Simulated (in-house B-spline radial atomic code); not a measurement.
# La⁵⁴⁺: excited configurations

Aim: the energies of several excited configurations of La⁵⁴⁺ above a reference configuration, each from its own self-consistent run.

Program: in-house B-spline radial atomic code version 1. Level of theory: Dirac-Hartree-Fock, average of configuration, Fermi nucleus, basis-set limit. These are calculated values, not measurements, unless marked.

### Step 1. The atom as given

- element: lanthanum (Z = 57)
- charge: +54
- electrons: 3
- configuration: [He] 2s1
- Hamiltonian: Dirac-Coulomb
- nucleus: Fermi, rms radius 4.855 fm

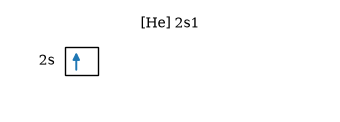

Occupation of the outer shells (arrows by Hund's rule).

The boxes draw the filling by Hund's rule, which heavy ions in jj coupling don't follow; these runs average over all states of the configuration.

Input settings:

```ini
Z = 57
electrons = 3.0
configuration = [He] 2s1
hamiltonian = dirac
method = hf
spin_polarised = False
nucleus = fermi
rms_radius = 4.855
mass_number = 139
atomic_mass = 138.906362927
speed_of_light = 137.035999084
```

This reference run was done before. Its total energy is -3770.799748 hartree, and its levels are (the highest eight at most):

```csv
orbital,occupation,energy (eV),<r> (bohr)
1s1/2,2,-44937.9,0.02492
2s1/2,1,-11047.5,0.1008
```

### Step 2. [He] 6s1

Changes to the settings of step 1:

```diff
@@ -2,3 +2,3 @@
 electrons = 3.0
-configuration = [He] 2s1
+configuration = [He] 6s1
 hamiltonian = dirac
```

Main fields of the result record, rounded:

```text
status: converged
iterations: 6
energy [hartree]: {"total": -3408.1171669, "kinetic": 3742.5754588, "nuclear": -7191.59706857, "coulomb": 78.8609002183, "exact_exchange": -37.9564573463}
breit [hartree]: {"gaunt": 2.571169, "retardation": -0.001262441, "frequency_dependence": 0.0001127954}
qed [hartree]: {"self_energy": 4.472025, "uehling": -0.6736255, "wichmann_kroll": 0.01749759}
recoil [hartree]: 0.0134596
total_with_corrections [hartree]: -3401.71779091
orbitals [hartree, bohr; first row names the columns]:
  - ["name", "occ", "eps", "<r>"]
  - ["1s1/2", 2.0, -1661.9531, 0.024908]
  - ["6s1/2", 1.0, -43.306551, 0.95146]
sum_r [bohr^k]: {"-1": 126.1736, "1": 1.001277, "2": 1.0142}
energy_minus_base [hartree]: 362.682581
energy_minus_base_with_corrections [hartree]: 362.170906
```

Run time: 0.09 s. Hardware: 1 thread, shared host.

energy_minus_base is the energy less that of the reference run.

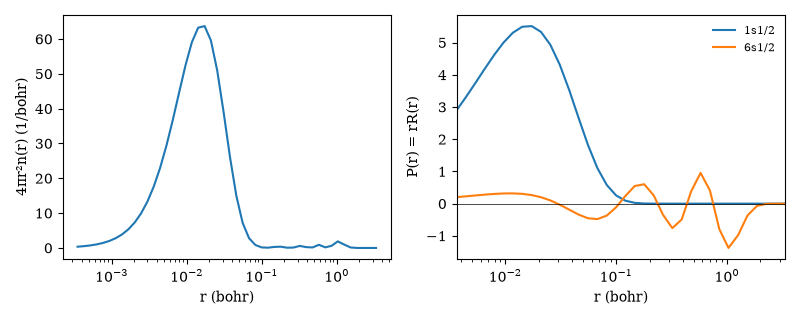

Radial density (left) and the radial functions of 1s1/2, 6s1/2 (right).

On the record's full grid the radial density has clear maxima near r = 0.017, 0.18, 0.32, 0.58, 1.0 bohr.

X-ray form factor of the spherical density:

```csv
sinθ/λ (1/Å),f (electrons)
0,3.000
0.1,2.927
0.2,2.734
0.3,2.481
0.4,2.241
0.6,1.986
0.8,2.008
1,2.061
1.4,1.979
1.8,1.977
2.5,1.926
4,1.821
6,1.626
```

### Step 3. Run with [He] 5d1

Changes to the settings of step 2:

```diff
@@ -2,3 +2,3 @@
 electrons = 3.0
-configuration = [He] 6s1
+configuration = [He] 5d1
 hamiltonian = dirac
```

Main fields:

```text
status: converged
iterations: 6
energy [hartree]: {"total": -3425.81183271, "kinetic": 3758.91051781, "nuclear": -7227.1041724, "coulomb": 80.2993883609, "exact_exchange": -37.9175664761}
breit [hartree]: {"gaunt": 2.562847, "retardation": -0.0002457026, "frequency_dependence": 0.0001039705}
qed [hartree]: {"self_energy": 4.460359, "uehling": -0.6720091, "wichmann_kroll": 0.0174563}
recoil [hartree]: 0.01352948
total_with_corrections [hartree]: -3419.42979133
orbitals [hartree, bohr; first row names the columns]:
  - ["name", "occ", "eps", "<r>"]
  - ["1s1/2", 2.0, -1661.2144, 0.024907]
  - ["5d3/2", 0.4, -61.202978, 0.61845]
  - ["5d5/2", 0.6, -60.86671, 0.62232]
sum_r [bohr^k]: {"-1": 126.7966, "1": 0.6705865, "2": 0.4393189}
energy_minus_base [hartree]: 344.987915
energy_minus_base_with_corrections [hartree]: 344.458906
```

Wall time 0.16 s (1 thread, shared host).

### Step 4. Configuration [He] 3s1

Changes to the settings of step 3:

```diff
@@ -2,3 +2,3 @@
 electrons = 3.0
-configuration = [He] 5d1
+configuration = [He] 3s1
 hamiltonian = dirac
```

Main fields:

```text
status: converged
iterations: 6
energy [hartree]: {"total": -3542.20179135, "kinetic": 3891.24402936, "nuclear": -7482.81883717, "coulomb": 87.6560294422, "exact_exchange": -38.2830129813}
breit [hartree]: {"gaunt": 2.641116, "retardation": -0.01017976, "frequency_dependence": 0.0008366057}
qed [hartree]: {"self_energy": 4.558884, "uehling": -0.6852306, "wichmann_kroll": 0.01779458}
recoil [hartree]: 0.01398914
total_with_corrections [hartree]: -3535.66458146
orbitals [hartree, bohr; first row names the columns]:
  - ["name", "occ", "eps", "<r>"]
  - ["1s1/2", 2.0, -1657.7188, 0.02491]
  - ["3s1/2", 1.0, -177.3912, 0.23158]
sum_r [bohr^k]: {"-1": 131.2829, "1": 0.2813975, "2": 0.0628687}
energy_minus_base [hartree]: 228.597956
energy_minus_base_with_corrections [hartree]: 228.224116
```

Wall time 0.08 s (1 thread, shared host).

### Step 5. Run with [He] 5f1

Changes to the settings of step 4:

```diff
@@ -2,3 +2,3 @@
 electrons = 3.0
-configuration = [He] 3s1
+configuration = [He] 5f1
 hamiltonian = dirac
```

Main fields:

```text
status: converged
iterations: 6
energy [hartree]: {"total": -3425.57733368, "kinetic": 3758.20818833, "nuclear": -7226.13888187, "coulomb": 80.2679342471, "exact_exchange": -37.9145743858}
breit [hartree]: {"gaunt": 2.561712, "retardation": -4.197495e-06, "frequency_dependence": 1.582736e-06}
qed [hartree]: {"self_energy": 4.460031, "uehling": -0.6720129, "wichmann_kroll": 0.01745639}
recoil [hartree]: 0.01352856
total_with_corrections [hartree]: -3419.19662095
orbitals [hartree, bohr; first row names the columns]:
  - ["name", "occ", "eps", "<r>"]
  - ["1s1/2", 2.0, -1661.2286, 0.024907]
  - ["5f5/2", 0.42857, -60.860928, 0.56785]
  - ["5f7/2", 0.57143, -60.69606, 0.56989]
sum_r [bohr^k]: {"-1": 126.7796, "1": 0.6188319, "2": 0.36912}
energy_minus_base [hartree]: 345.222414
energy_minus_base_with_corrections [hartree]: 344.692076
```

Run time: 0.17 s. Hardware: 1 thread, shared host.

### Step 6. Configuration [He] 4f1

Changes to the settings of step 5:

```diff
@@ -2,3 +2,3 @@
 electrons = 3.0
-configuration = [He] 5f1
+configuration = [He] 4f1
 hamiltonian = dirac
```

Main fields:

```text
status: converged
iterations: 6
energy [hartree]: {"total": -3459.71887209, "kinetic": 3792.57206006, "nuclear": -7297.13537771, "coulomb": 82.7590327836, "exact_exchange": -37.9145872205}
breit [hartree]: {"gaunt": 2.561717, "retardation": -5.072349e-06, "frequency_dependence": 1.906221e-06}
qed [hartree]: {"self_energy": 4.460039, "uehling": -0.6720128, "wichmann_kroll": 0.01745639}
recoil [hartree]: 0.01366339
total_with_corrections [hartree]: -3453.33801265
orbitals [hartree, bohr; first row names the columns]:
  - ["name", "occ", "eps", "<r>"]
  - ["1s1/2", 2.0, -1659.9831, 0.024907]
  - ["4f5/2", 0.42857, -95.091905, 0.32401]
  - ["4f7/2", 0.57143, -94.770519, 0.3258]
sum_r [bohr^k]: {"-1": 128.0252, "1": 0.3748505, "2": 0.1191638}
energy_minus_base [hartree]: 311.080875
energy_minus_base_with_corrections [hartree]: 310.550685
```

It took 0.16 s on 1 thread, shared host.

### Step 7. Energies above the reference

| net move | configuration | energy above the reference (eV) | with Breit, QED, recoil (eV) | largest <r> (bohr) |
| --- | --- | --- | --- | --- |
| 2s → 3s | [He] 3s1 | 6220.47 | 6210.29 | 0.232 |
| 2s → 4f | [He] 4f1 | 8464.94 | 8450.51 | 0.326 |
| 2s → 5d | [He] 5d1 | 9387.60 | 9373.20 | 0.622 |
| 2s → 5f | [He] 5f1 | 9393.98 | 9379.55 | 0.570 |
| 2s → 6s | [He] 6s1 | 9869.10 | 9855.17 | 0.951 |

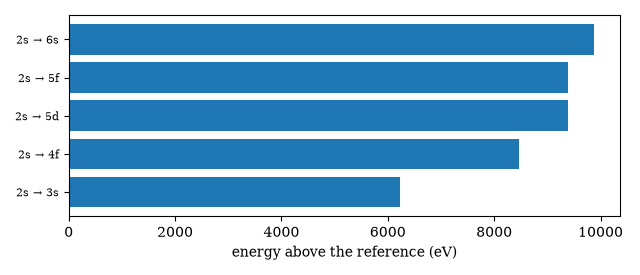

Energy of each configuration above the reference.

Quantum defects of the promoted electron, δ = n − ζ/√(−2ε) with ζ = 55 and ε its orbital energy in hartree:

| promotion | δ |
| --- | --- |
| 2s → 3s | 0.080 |
| 2s → 4f | 0.008 |
| 2s → 5d | 0.021 |
| 2s → 5f | 0.011 |
| 2s → 6s | 0.090 |

**Reading.** The lowest of them is 2s → 3s at 6220.47 eV and the highest 2s → 6s at 9869.10 eV. Of those tabulated, the defect is largest for 6s (0.09) and least for 4f (0.01); at this charge much of the defect is relativistic. These are averages over configurations, without correlation, not spectroscopic levels.
